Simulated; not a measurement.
# Atomic calculation for Ac²⁺

- system: the actinium ion Ac²⁺ in the configuration [Rn] 6d0.5 7s0.5 (6d: 0.5 up, 0 down, 7s: 0.5 up, 0 down).
- method: scalar-relativistic Kohn-Sham, PBE, spin-polarised, spherical densities, finite nucleus (the in-house radial solver)

Input:
```
Z 89
configuration [Rn] 7s0.5 6d0.5 7p0 7d0
relativity scalar-relativistic
functional pbe,pbe
spin polarised
nucleus finite rms 5.6697 fm
c 137.035999084
```

Energies in input and log are in hartree, lengths in bohr (the nuclear radius in fm).

The run was one of a batch that the task file lists, launched with:
```bash
python <driver script> task.json out
```

The program's output:
```
1s      1   1.0000       -3932.28841654
2s      1   1.0000        -726.42614580
2p      1   3.0000        -610.48410811
3s      1   1.0000        -181.53019377
3p      1   3.0000        -149.04023568
3d      1   5.0000        -119.31172318
4s      1   1.0000         -45.47410224
4p      1   3.0000         -34.84112324
4d      1   5.0000         -23.61976347
4f      1   7.0000         -11.54763935
5s      1   1.0000         -10.13756465
5p      1   3.0000          -6.92889442
5d      1   5.0000          -3.43649751
6s      1   1.0000          -1.97821033
6p      1   3.0000          -1.22397496
7s      1   0.5000          -0.53509730
6d      1   0.5000          -0.51869122
7p      1   0.0000          -0.37317173
7d      1   0.0000          -0.21080145
1s      2   1.0000       -3932.28829650
2s      2   1.0000        -726.42578727
2p      2   3.0000        -610.48381379
3s      2   1.0000        -181.53000046
3p      2   3.0000        -149.04003429
3d      2   5.0000        -119.31144256
4s      2   1.0000         -45.47373951
4p      2   3.0000         -34.84076019
4d      2   5.0000         -23.61933711
4f      2   7.0000         -11.54718019
5s      2   1.0000         -10.13640567
5p      2   3.0000          -6.92771501
5d      2   5.0000          -3.43512832
6s      2   1.0000          -1.97219863
6p      2   3.0000          -1.21202473
7s      2   0.0000          -0.50719413
6d      2   0.0000          -0.49524872
7p      2   0.0000          -0.34049707
7d      2   0.0000          -0.17818589
Etot -25690.845526674195
Ekin 29789.875992129208
Encl -64628.080242156415
Eh 9591.645627073289
Exc -444.28690372027495
err 1.3134557053493199e-08
it 14
```

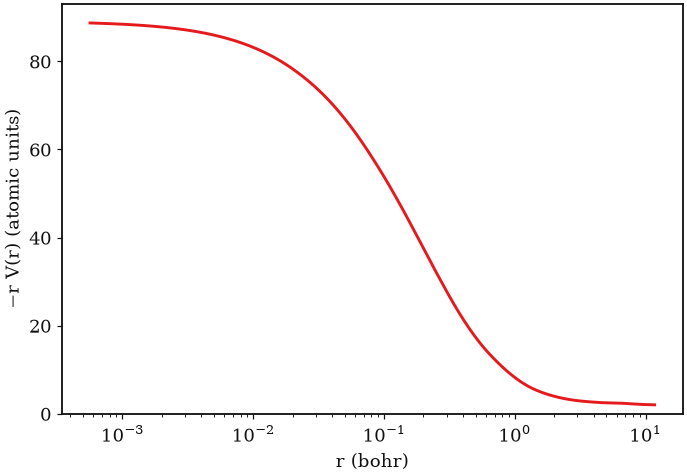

Fig. 1: The screened charge −r V(r) of the Kohn-Sham potential of spin up. Close to the nucleus it reaches 88.7, near the nuclear charge 89; inside the finite nucleus, left of the plot, it would fall to zero. It falls through 45.5, midway between the nuclear and the ionic charge, at r = 0.14 bohr, and stands at 2.04 at the end of the plot (r = 12 bohr); the net charge is +2. The exact potential would level off one unit above the net charge.

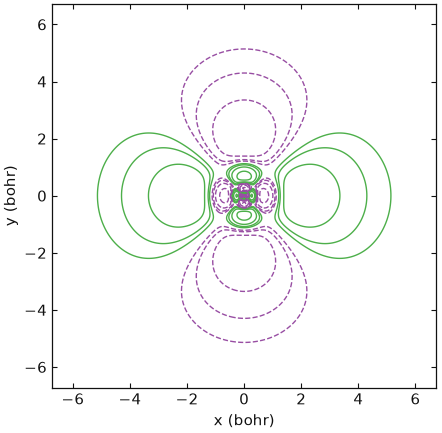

Fig. 2: The 6d(x²−y²) orbital of down spin. In the xy plane through the nucleus, contours of ψ are drawn, solid for positive and dashed for negative values, each about twice the one before. The radial function comes from the spherical calculation and is multiplied by a real spherical harmonic; the overall sign is chosen so that the largest lobe of P(r) is positive; at the scalar-relativistic level it is the large component. It has two nodal planes at 45° to x and y and 3 radial nodes, at r = 0.162, 0.439 and 1.16 bohr. The outermost maximum of P² lies at 2.45 bohr, ⟨r⟩ = 2.89 bohr, 90 % of the charge lies within 4.27 bohr, and the eigenvalue is −13.5 eV (the orbital is empty).

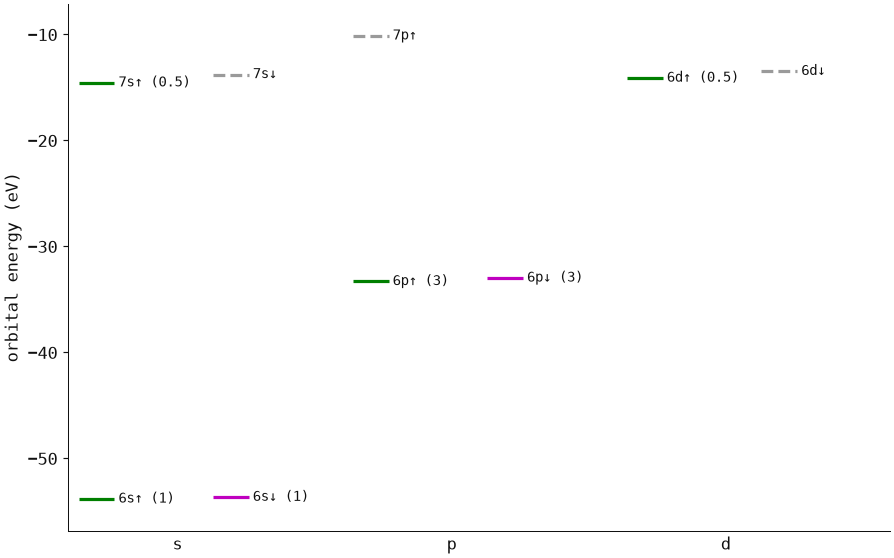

Fig. 3: The outer levels are drawn (occupations in brackets, up spins at the left of each column and down spins at the right, empty levels dashed). The highest occupied level is 6d up at −14.1 eV. From the top down the occupied levels run 6d up (−14.1 eV), 7s up (−14.6 eV), 6p down (−33.0 eV), 6p up (−33.3 eV), 6s down (−53.7 eV), 6s up (−53.8 eV). The lowest empty level drawn is 7s down at −13.8 eV. The largest exchange splitting (down less up) among the shells drawn in both spins is that of 7s, 0.759 eV.

Summary:

```tsv
quantity	value
outcome	converged
total energy	−25690.8455 hartree
kinetic energy	29789.8760 hartree
electron–nucleus energy	−64628.0802 hartree
Hartree energy	9591.6456 hartree
exchange–correlation energy	−444.286904 hartree
radius at density 0.001 e/bohr³	4.34 bohr
SCF iterations	14
hardware	1 thread of Arm Neoverse V2, 23 GiB of memory available, shared host
```

The run behind this took 0.31 s of wall time on one thread of Arm Neoverse V2. The machine was shared, so the time is rough.
